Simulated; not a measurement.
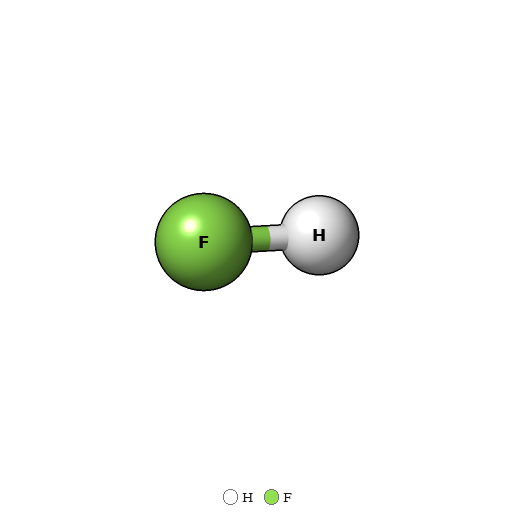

Computed geometry: PBE0-D4/def2-TZVP optimisation. Level of theory: RKS PBE0-D4/def2-TZVP.

**Estimate the harmonic zero-point energy.**

24.8 kJ/mol.

**Estimate the dipole moment.**

1.93 D.

The PBE0-D4/def2-TZVP vibrational analysis behind this (2 atoms in its input) needed 0.7 s (wall time) on 4 threads (processor not recorded). The program was a development build.
